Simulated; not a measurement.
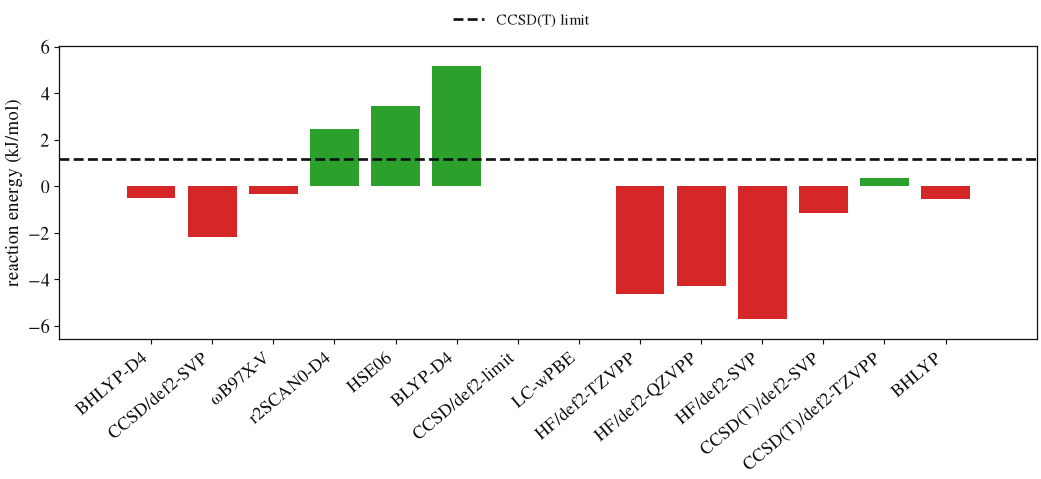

Electronic reaction energy of B₂SiH₆O (B[SiH](B)O) + CH₅FOSi (OC(F)[SiH3]) → CH₆BFOSi (B[SiH2]C(O)F) + BSiH₅O (B[SiH2]O) (SMILES in brackets) at several levels (functionals in def2-TZVPP unless a basis is named), isolated molecules at PBE0-D4 triple-zeta geometries, minima by their frequencies, no zero-point or thermal terms. The line is frozen-core CCSD(T) at the basis limit (MP2 extrapolated from triple and quadruple zeta, plus CCSD(T) less MP2 in a smaller set). No dispersion term is added to HSE06, LC-wPBE and BHLYP. The distance of CCSD/def2-SVP, HF/def2-SVP, CCSD(T)/def2-SVP and CCSD(T)/def2-TZVPP to the limit includes basis error.

Question: What range do the values span, the line included?

Answer: From −5.7 kJ/mol (HF/def2-SVP) to 5.2 kJ/mol (BLYP-D4).

Question: Which level comes closest to the line (CCSD(T) limit), and which misses most?

Answer: Closest CCSD(T)/def2-TZVPP (0.4 kJ/mol), against 1.2 kJ/mol; farthest HF/def2-SVP (−5.7 kJ/mol).

Known limits of this run: one conformer of each flexible molecule.
